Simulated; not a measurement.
# A thicker film of RbBr (001) from two thinner ones

In a field along its normal an insulating film takes a dipole p. Written as a length, p/(ε₀AE), it should grow by 1 − 1/ε for each ångström added.

**Method.** Plane waves with PAW datasets (the program's set soft_2), PBE; rocksalt films relaxed at a bulk in-plane lattice constant near the measured one, then held in weak fields of both signs with a dipole correction (A is the cell's area, E the outer field).

```tsv
run	distance between the outer atoms (Å)	p/(ε₀AE) (Å)
3 units	7.053	6.463
5 units	14.115	10.677
8 units	24.706	?
```

**Question.** What value belongs in the row marked “?”, and how far can the other rows tell?

Two rows fix a line: slope = (10.677 − 6.463) / (14.115 − 7.053) = 0.5967, intercept 2.2545. That slope means ε = 1/(1 − 0.5967) = 2.48. At 24.706 it gives 0.5967 × 24.706 + 2.2545 = 16.997 Å, beyond the rows fitted. Rounding of the rows alone allows about ±0.003 Å there; two rows can't show whether the line holds.

The run itself gives 17.001 Å: a miss of +0.004 Å, or 0.0 % of the value. The length is met to within 1 %, though ε is more sensitive than the length: the two thickest films give ε = 2.48.

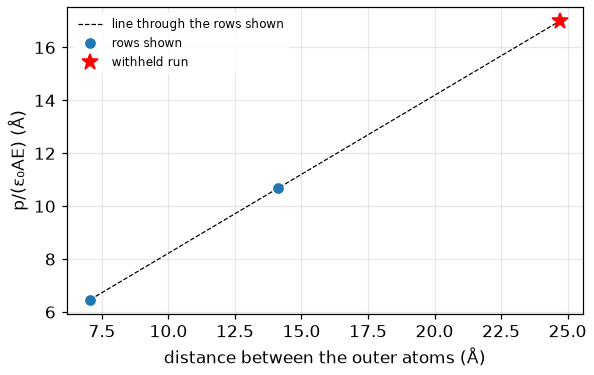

The fit and the withheld run.

Caveats: This is the electronic response alone. A unit is one step of the cut along the normal (a plane, a pair of planes or a cell), and the layers relax along it, away from their bulk spacing where the functional's lattice constant differs from the one held.

Measured cost of this study's runs, whether or not they are used above (RbBr), all on 8 threads of Arm Neoverse N1, shared host:

| run | level | atoms | k-mesh | cutoff | runs | wall time |
| --- | --- | --- | --- | --- | --- | --- |
| relaxation of atoms | PBE | 6 | 6×6×1 | 420 eV | 3 | 14 to 15 s each |
| SCF | PBE | 6 | 6×6×1 | 420 eV | 3 | 5.6 to 6.1 s each |
| relaxation of atoms | PBE | 10 | 6×6×1 | 420 eV | 3 | 25 to 31 s each |
| SCF | PBE | 10 | 6×6×1 | 420 eV | 3 | 12 to 14 s each |
| relaxation of atoms | PBE | 16 | 6×6×1 | 420 eV | 3 | 82 s to 1.7 min each |
| SCF and DOS | PBE | 16 | 6×6×1 | 420 eV | 1 | 29 s |
| SCF | PBE | 16 | 6×6×1 | 420 eV | 2 | 33 s each |
| SCF and bands | PBE | 2 | 8×8×8 | 420 eV | 1 | 1.1 s |
| align-bands (post-processing) | PBE | 16 | – | – | 2 | 0.1 to 0.13 s each |
| SCF | HSE06 | 2 | 6×6×6 | 420 eV | 1 | 8.8 s |

[Logs are printed without paths, hosts, clocks, repeated set-up lines and the standing remarks that a program may print on its own settings, such as how far it seeks lower states.]
